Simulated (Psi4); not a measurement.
Run report: CH3AlF2O, molecular dynamics (part 1 of 2)

- system: CH3AlF2O, SMILES C[O][Al]([F])[F]
- method: B3LYP/cc-pVDZ, RKS (Psi4 1.11)

The geometry comes from this level: PBE0-D4/def2-TZVP.

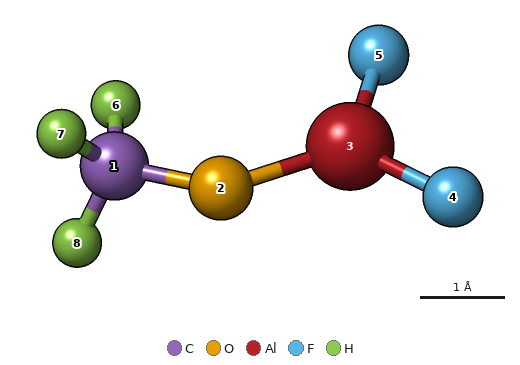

*The structure as given in the input (ball-and-stick view, seen at a tilt; atoms are numbered from 1 in the order of the input). Sticks mark near contacts.*

**Input file (run_ase.py)**
```python
import numpy as np
from ase.calculators.psi4 import Psi4
from ase.io import read
from ase import units
from ase.md.velocitydistribution import MaxwellBoltzmannDistribution, Stationary
from ase.md.verlet import VelocityVerlet

atoms = read('ch3alf2o.xyz')
calc = Psi4(atoms=atoms, method='b3lyp', basis='cc-pVDZ', memory='1600MB', num_threads=1, charge=0, multiplicity=1, label='calc', reference='rks')
atoms.calc = calc

MaxwellBoltzmannDistribution(atoms, temperature_K=100.0, rng=np.random.default_rng(8))
Stationary(atoms)
dyn = VelocityVerlet(atoms, 1.0 * units.fs)
def show():
    ep, ek = atoms.get_potential_energy(), atoms.get_kinetic_energy()
    print(f'step {dyn.nsteps:3d}  Epot {ep:14.6f}  Ekin {ek:9.6f}  Etot {ep + ek:14.6f} eV  T {atoms.get_temperature():7.1f} K')
dyn.attach(show)
dyn.run(15)
```

**File ch3alf2o.xyz**
```
8
CH3AlF2O
C     -0.239000     0.900700     0.881500
O     -0.459800    -0.316300     0.222600
Al     0.227600    -1.156300    -1.035300
F     -0.392600    -2.602700    -1.474500
F      1.520300    -0.581200    -1.861800
H      0.609600     1.454200     0.465200
H     -0.042800     0.715700     1.941600
H     -1.131100     1.528900     0.804800
```

Command:
```bash
python run_ase.py
```

**What the program printed**
```
gradient() will perform analytic gradient computation.

   => Loading Basis Set <=

    Name: CC-PVDZ
    Role: ORBITAL
    Keyword: BASIS

         ---------------------------------------------------------
                                   SCF
                              RKS Reference
                        1 Threads,   1525 MiB Core
         ---------------------------------------------------------

  ==> Geometry <==

    Molecular point group: c1
    Full point group: C1

    Geometry (in Angstrom), charge = 0, multiplicity = 1:

       Center              X                  Y                   Z               Mass
    ------------   -----------------  -----------------  -----------------  -----------------
         C           -0.466525584604     1.730834680121     1.665733445991    12.000000000000
         O           -0.683523958981     0.492144126446     1.044067170617    15.994914619570
         AL           0.059392421039    -0.274925007217    -0.264344383483    26.981538530000
         F           -0.546112077812    -1.781919045639    -0.723072062355    18.998403162730
         F            1.399048281400     0.335987916425    -1.124452801981    18.998403162730
         H            0.413040019559     2.271482239343     1.241577709962     1.007825032230
         H           -0.336177589224     1.548550270202     2.757360418786     1.007825032230
         H           -1.342667847067     2.377930995192     1.501891493117     1.007825032230

  Running in c1 symmetry.

  Rotational constants: A =      0.19848  B =      0.08988  C =      0.06262 [cm^-1]
  Rotational constants: A =   5950.22929  B =   2694.47877  C =   1877.39575 [MHz]
  Nuclear repulsion =  221.992354532283684

  Charge       = 0
  Multiplicity = 1
  Electrons    = 48
  Nalpha       = 24
  Nbeta        = 24

  ==> Algorithm <==

  SCF Algorithm Type is DF.
  DIIS enabled.
  MOM disabled.
  Fractional occupation disabled.
  Guess Type is SAD.
  Energy threshold   = 1.00e-08
  Density threshold  = 1.00e-08
  Integral threshold = 1.00e-12

  ==> Primary Basis <==

  Basis Set: CC-PVDZ
    Blend: CC-PVDZ
    Number of shells: 41
    Number of basis functions: 89
    Number of Cartesian functions: 94
    Spherical Harmonics?: true
    Max angular momentum: 2

  ==> DFT Potential <==

   => LibXC <=

    Version 7.1.2

   => Composite Functional: B3LYP <=

    B3LYP Hyb-GGA Exchange-Correlation Functional

    Deriv               =              1
    GGA                 =           TRUE
    Meta                =          FALSE

    Exchange Hybrid     =           TRUE
    MP2 Hybrid          =          FALSE

   => Exchange Functionals <=

    0.0800   Slater exchange
    0.7200         Becke 88

   => Exact (HF) Exchange <=

    0.2000               HF

   => Correlation Functionals <=

    0.1900   Vosko, Wilk & Nusair (VWN5_RPA)
    0.8100   Lee, Yang & Parr

   => LibXC Density Thresholds  <==

    XC_HYB_GGA_XC_B3LYP:  1.00E-15

   => Molecular Quadrature <=

    Radial Scheme          =       TREUTLER
    Pruning Scheme         =           NONE
    Nuclear Scheme         =       TREUTLER

    Blocking Scheme        =         OCTREE
    BS radius alpha        =              1
    Pruning alpha          =              1
    Radial Points          =             75
    Spherical Points       =            302
    Total Points           =         173720
    Total Blocks           =           1359
    Max Points             =            256
    Max Functions          =             89
    Weights Tolerance      =       1.00E-15

   => Loading Basis Set <=

    Name: (CC-PVDZ AUX)
    Role: JKFIT
    Keyword: DF_BASIS_SCF

  ==> Integral Setup <==

  DFHelper Memory: AOs need 0.029 GiB; user supplied 0.784 GiB.
  SCF_SUBTYPE=INCORE selected. In-core MEM_DF algorithm will be used.
  Using in-core AOs.

  ==> MemDFJK: Density-Fitted J/K Matrices <==

    J tasked:                   Yes
    K tasked:                   Yes
    wK tasked:                   No
    Memory [MiB]:               802
    Algorithm:                 Core
    Schwarz Cutoff:           1E-12
    Mask sparsity (%):       4.0146
    Fitting Condition:        1E-10

   => Auxiliary Basis Set <=

  Basis Set: (CC-PVDZ AUX)
    Blend: CC-PVDZ-JKFIT
    Number of shells: 159
    Number of basis functions: 461
    Number of Cartesian functions: 529
    Spherical Harmonics?: true
    Max angular momentum: 3

  Cached 100.0% of DFT collocation blocks in 0.333 [GiB].

  Minimum eigenvalue in the overlap matrix is 1.5971613903E-02.
  Reciprocal condition number of the overlap matrix is 3.2281918766E-03.
    Using symmetric orthogonalization.

  ==> Pre-Iterations <==

  SCF Guess: Superposition of Atomic Densities via on-the-fly atomic UHF (no occupation information).

   -------------------------
    Irrep   Nso     Nmo
   -------------------------
     A         89      89
   -------------------------
    Total      89      89
   -------------------------

  ==> Iterations <==

                           Total Energy        Delta E     RMS |[F,P]|

   @DF-RKS iter SAD:  -556.42031414333690   -5.56420e+02   0.00000e+00
   @DF-RKS iter   1:  -557.11638335742782   -6.96069e-01   1.03355e-02 ADIIS/DIIS
   @DF-RKS iter   2:  -556.36276218615842    7.53621e-01   1.85629e-02 ADIIS/DIIS
   @DF-RKS iter   3:  -557.43775606957774   -1.07499e+00   2.27960e-03 ADIIS/DIIS
   @DF-RKS iter   4:  -557.45018715570427   -1.24311e-02   1.12141e-03 ADIIS/DIIS
   @DF-RKS iter   5:  -557.45345772265921   -3.27057e-03   2.22125e-04 ADIIS/DIIS
   @DF-RKS iter   6:  -557.45359136343404   -1.33641e-04   7.18088e-05 DIIS
   @DF-RKS iter   7:  -557.45361069430089   -1.93309e-05   1.08787e-05 DIIS
   @DF-RKS iter   8:  -557.45361103183166   -3.37531e-07   3.64200e-06 DIIS
   @DF-RKS iter   9:  -557.45361106406915   -3.22375e-08   9.73355e-07 DIIS
   @DF-RKS iter  10:  -557.45361106663381   -2.56466e-09   1.00136e-07 DIIS
   @DF-RKS iter  11:  -557.45361106667008   -3.62661e-11   8.47538e-09 DIIS
  Energy and wave function converged.

  ==> Post-Iterations <==

   Electrons on quadrature grid:
      Ntotal   =   48.0000110761 ; deviation = 1.108e-05

    Orbital Energies [Eh]
    ---------------------

    Doubly Occupied:

       1A    -56.131655     2A    -24.675879     3A    -24.671731
       4A    -19.152995     5A    -10.252275     6A     -4.212320
       7A     -2.768525     8A     -2.764615     9A     -2.763804
      10A     -1.152371    11A     -1.144987    12A     -1.017382
      13A     -0.688198    14A     -0.506660    15A     -0.463713
      16A     -0.459493    17A     -0.457983    18A     -0.434902
      19A     -0.414634    20A     -0.410066    21A     -0.400234
      22A     -0.392136    23A     -0.317612    24A     -0.307383

    Virtual:

      25A     -0.054225    26A     -0.007363    27A      0.049109
      28A      0.078785    29A      0.103818    30A      0.123055
      31A      0.140408    32A      0.177973    33A      0.206658
      34A      0.241528    35A      0.282399    36A      0.307413
      37A      0.319425    38A      0.341179    39A      0.397975
      40A      0.457812    41A      0.479444    42A      0.518831
      43A      0.585402    44A      0.615524    45A      0.619478
      46A      0.650352    47A      0.687899    48A      0.892653
      49A      0.949603    50A      1.005958    51A      1.133934
      52A      1.197495    53A      1.278258    54A      1.283492
      55A      1.291287    56A      1.299590    57A      1.321908
      58A      1.382156    59A      1.412544    60A      1.456866
      61A      1.571639    62A      1.588820    63A      1.625728
      64A      1.651213    65A      1.707372    66A      1.884958
      67A      2.028583    68A      2.047146    69A      2.054715
      70A      2.270999    71A      2.325335    72A      2.342628
      73A      2.357089    74A      2.416098    75A      2.684716
      76A      2.728151    77A      2.946788    78A      3.000177
      79A      3.161272    80A      3.571052    81A      3.574151
      82A      3.577046    83A      3.595821    84A      3.611524
      85A      3.615598    86A      3.619139    87A      3.666227
      88A      3.695387    89A      3.719865

    Final Occupation by Irrep:
              A
    DOCC [    24 ]
    NA   [    24 ]
    NB   [    24 ]

  @DF-RKS Final Energy:  -557.45361106667008

   => Energetics <=

    Nuclear Repulsion Energy =            221.9923545322836844
    One-Electron Energy =               -1215.2262193650171866
    Two-Electron Energy =                 480.1072179544154892
    DFT Exchange-Correlation Energy =     -44.3269641883519725
    Empirical Dispersion Energy =           0.0000000000000000
    VV10 Nonlocal Energy =                  0.0000000000000000
    Total Energy =                       -557.4536110666700779

Computation Completed

Properties will be evaluated at   0.000000,   0.000000,   0.000000 [a0]

Properties computed using the SCF density matrix

 Multipole Moments:

 ------------------------------------------------------------------------------------
     Multipole            Electronic (a.u.)      Nuclear  (a.u.)        Total (a.u.)
 ------------------------------------------------------------------------------------

 L = 1.  Multiply by 2.5417464519 to convert [e a0] to [Debye]
 Dipole X            :          1.9903521           -2.0496410           -0.0592888
 Dipole Y            :         -6.6530922            7.4317625            0.7786703
 Dipole Z            :         -6.6245239            7.1499052            0.5253813
 Magnitude           :                                                    0.9412057

 ------------------------------------------------------------------------------------

	total time  =          7 seconds =       0.12 minutes

         ------------------------------------------------------------
                                   SCF GRAD
         ------------------------------------------------------------

  ==> Geometry <==

    Molecular point group: c1
    Full point group: C1

    Geometry (in Angstrom), charge = 0, multiplicity = 1:

       Center              X                  Y                   Z               Mass
    ------------   -----------------  -----------------  -----------------  -----------------
         C           -0.466525584604     1.730834680121     1.665733445991    12.000000000000
         O           -0.683523958981     0.492144126446     1.044067170617    15.994914619570
         AL           0.059392421039    -0.274925007217    -0.264344383483    26.981538530000
         F           -0.546112077812    -1.781919045639    -0.723072062355    18.998403162730
         F            1.399048281400     0.335987916425    -1.124452801981    18.998403162730
         H            0.413040019559     2.271482239343     1.241577709962     1.007825032230
         H           -0.336177589224     1.548550270202     2.757360418786     1.007825032230
         H           -1.342667847067     2.377930995192     1.501891493117     1.007825032230

  Nuclear repulsion =  221.992354532283684

  ==> Basis Set <==

  Basis Set: CC-PVDZ
    Blend: CC-PVDZ
    Number of shells: 41
    Number of basis functions: 89
    Number of Cartesian functions: 94
    Spherical Harmonics?: true
    Max angular momentum: 2

  ==> DFJKGrad: Density-Fitted SCF Gradients <==

    Gradient:                    1
    J tasked:                  Yes
    K tasked:                  Yes
    wK tasked:                  No
    Integrals threads:           1
    Memory [MiB]:             1144
    Schwarz Cutoff:          1E-12
    Fitting Condition:       1E-10

   => Auxiliary Basis Set <=

  Basis Set: (CC-PVDZ AUX)
    Blend: CC-PVDZ-JKFIT
    Number of shells: 159
    Number of basis functions: 461
    Number of Cartesian functions: 529
    Spherical Harmonics?: true
    Max angular momentum: 3

  ==> DFT Potential <==

   => LibXC <=

    Version 7.1.2

   => Composite Functional: B3LYP <=

    B3LYP Hyb-GGA Exchange-Correlation Functional

    Deriv               =              1
    GGA                 =           TRUE
    Meta                =          FALSE

    Exchange Hybrid     =           TRUE
    MP2 Hybrid          =          FALSE

   => Exchange Functionals <=

    0.0800   Slater exchange
    0.7200         Becke 88

   => Exact (HF) Exchange <=

    0.2000               HF

   => Correlation Functionals <=

    0.1900   Vosko, Wilk & Nusair (VWN5_RPA)
    0.8100   Lee, Yang & Parr

   => LibXC Density Thresholds  <==

    XC_HYB_GGA_XC_B3LYP:  1.00E-15

   => Molecular Quadrature <=

    Radial Scheme          =       TREUTLER
    Pruning Scheme         =           NONE
    Nuclear Scheme         =       TREUTLER

    Blocking Scheme        =         OCTREE
    BS radius alpha        =              1
    Pruning alpha          =              1
    Radial Points          =             75
    Spherical Points       =            302
    Total Points           =         173720
    Total Blocks           =           1359
    Max Points             =            256
    Max Functions          =             89
    Weights Tolerance      =       1.00E-15

  -Total Gradient:
     Atom            X                  Y                   Z
    ------   -----------------  -----------------  -----------------
       1       -0.005384040759    -0.007985873330    -0.004961211054
       2        0.002717082508     0.004926692802     0.002399538300
       3       -0.009952937501     0.008473591193     0.013230014295
       4       -0.001999286962    -0.004517027013    -0.000530533844
       5        0.010948164114     0.003371544062    -0.007259021235
       6        0.002898392757     0.003542469199    -0.006597929694
       7       -0.000859247119    -0.006184631451     0.006752475947
       8        0.002167706380    -0.001113091740    -0.003159549130

	total time  =          3 seconds =       0.05 minutes
```

Time and hardware: the Psi4 run behind this (8 atoms in its input) needed 2.7 min on one thread of AMD EPYC 7R43 (Zen 3). The host was shared, so the time is rough.
